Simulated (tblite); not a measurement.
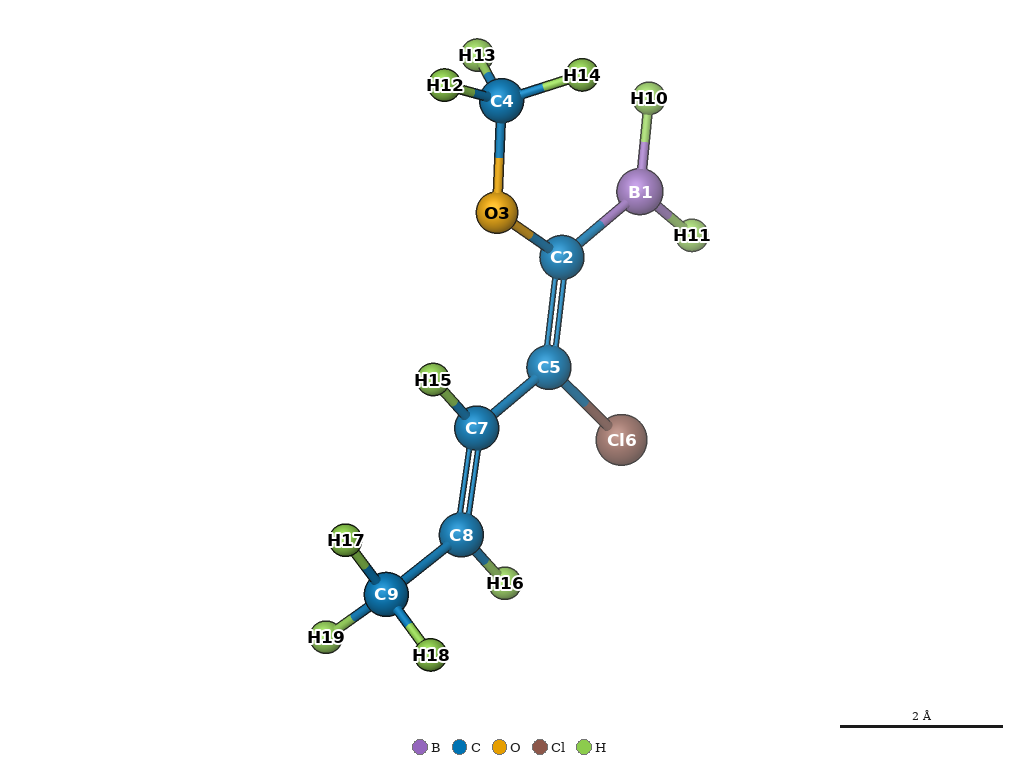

Orthographic view. Atoms fade into the background with distance from the viewer. Computed geometry: GFN2-xTB optimisation. A GFN2-xTB frequency run at this geometry shows a minimum.

Write a MOL file (V2000) with the atoms in numerical order, bonds sorted by atom number with the orders drawn, and coordinates in the frame of the picture: x right, y up, z towards the viewer, origin at the mean position.

```
C6H10BClO
                    3D

 19 18  0  0  0  0  0  0  0  0999 V2000
    1.6800    1.8500   -1.4700 B   0  0  0  0  0  0  0  0  0  0  0  0
    0.7200    1.0300   -0.5900 C   0  0  0  0  0  0  0  0  0  0  0  0
   -0.0900    1.5900    0.3900 O   0  0  0  0  0  0  0  0  0  0  0  0
   -0.0300    2.9700    0.6100 C   0  0  0  0  0  0  0  0  0  0  0  0
    0.5500   -0.3300   -0.6900 C   0  0  0  0  0  0  0  0  0  0  0  0
    1.4500   -1.2300   -1.8400 Cl  0  0  0  0  0  0  0  0  0  0  0  0
   -0.3400   -1.0800    0.1500 C   0  0  0  0  0  0  0  0  0  0  0  0
   -0.5300   -2.4100    0.1000 C   0  0  0  0  0  0  0  0  0  0  0  0
   -1.4600   -3.1500    1.0000 C   0  0  0  0  0  0  0  0  0  0  0  0
    1.7900    3.0000   -1.3500 H   0  0  0  0  0  0  0  0  0  0  0  0
    2.3300    1.3000   -2.2700 H   0  0  0  0  0  0  0  0  0  0  0  0
   -0.7400    3.1700    1.4100 H   0  0  0  0  0  0  0  0  0  0  0  0
   -0.3300    3.5400   -0.2800 H   0  0  0  0  0  0  0  0  0  0  0  0
    0.9700    3.2900    0.9200 H   0  0  0  0  0  0  0  0  0  0  0  0
   -0.8800   -0.4800    0.8700 H   0  0  0  0  0  0  0  0  0  0  0  0
    0.0100   -3.0100   -0.6200 H   0  0  0  0  0  0  0  0  0  0  0  0
   -1.9700   -2.4700    1.6900 H   0  0  0  0  0  0  0  0  0  0  0  0
   -0.9100   -3.8900    1.5700 H   0  0  0  0  0  0  0  0  0  0  0  0
   -2.2100   -3.6800    0.4000 H   0  0  0  0  0  0  0  0  0  0  0  0
  1  2  1  0
  1 10  1  0
  1 11  1  0
  2  3  1  0
  2  5  2  0
  3  4  1  0
  4 12  1  0
  4 13  1  0
  4 14  1  0
  5  6  1  0
  5  7  1  0
  7  8  2  0
  7 15  1  0
  8  9  1  0
  8 16  1  0
  9 17  1  0
  9 18  1  0
  9 19  1  0
M  END
```

Run time: the GFN2-xTB harmonic vibrations run behind this (19 atoms in its input) needed 1.4 s of wall time on one thread of Arm Neoverse N1, with a peak memory of 0.18 GiB. The host was shared with other jobs.
